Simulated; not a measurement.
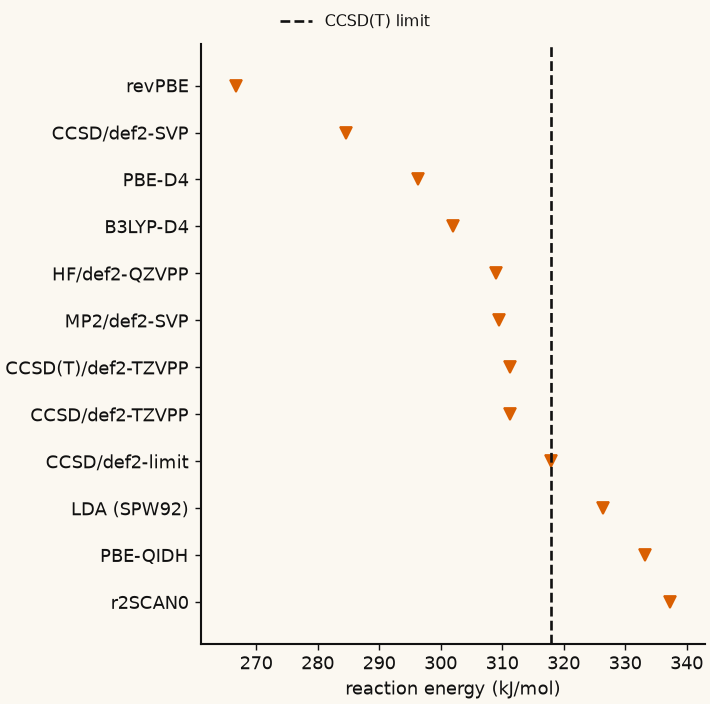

Electronic reaction energy of CH₅ClFNSi (C[Si](N)(F)Cl) → SiClF (F[Si]Cl) [singlet] + CH₅N (CN) (SMILES in brackets) at several levels (functionals in def2-TZVPP unless a basis is named), isolated molecules at PBE0-D4 triple-zeta geometries, minima by their frequencies, no zero-point or thermal terms. The line is frozen-core CCSD(T) at the basis limit (MP2 extrapolated from triple and quadruple zeta, plus CCSD(T) less MP2 in a smaller set). PBE-QIDH holds a correlation term that converges slowly with the basis, so part of the distance to the limit is basis error. No dispersion term is added to revPBE, PBE-QIDH and r2SCAN0. The distance of CCSD/def2-SVP, MP2/def2-SVP, CCSD(T)/def2-TZVPP and CCSD/def2-TZVPP to the limit includes basis error. The limit lies 6.7 kJ/mol from CCSD(T)/def2-TZVPP, so the line itself is uncertain by a part of that.

Q: Which level comes closest to the line (CCSD(T) limit), and which misses most?

A: Closest CCSD/def2-limit (318.0 kJ/mol), against 317.9 kJ/mol; farthest revPBE (266.7 kJ/mol).

Q: Give the values.

A:
| level | kJ/mol | less CCSD(T) limit |
| --- | --- | --- |
| revPBE | 266.7 | −51.2 |
| CCSD/def2-SVP | 284.6 | −33.3 |
| PBE-D4 | 296.2 | −21.7 |
| B3LYP-D4 | 302.1 | −15.9 |
| HF/def2-QZVPP | 309.1 | −8.9 |
| MP2/def2-SVP | 309.5 | −8.4 |
| CCSD(T)/def2-TZVPP | 311.3 | −6.7 |
| CCSD/def2-TZVPP | 311.3 | −6.6 |
| CCSD/def2-limit | 318.0 | 0.1 |
| LDA (SPW92) | 326.4 | 8.5 |
| PBE-QIDH | 333.3 | 15.4 |
| r2SCAN0 | 337.3 | 19.4 |
| CCSD(T) limit | 317.9 | 0.0 |
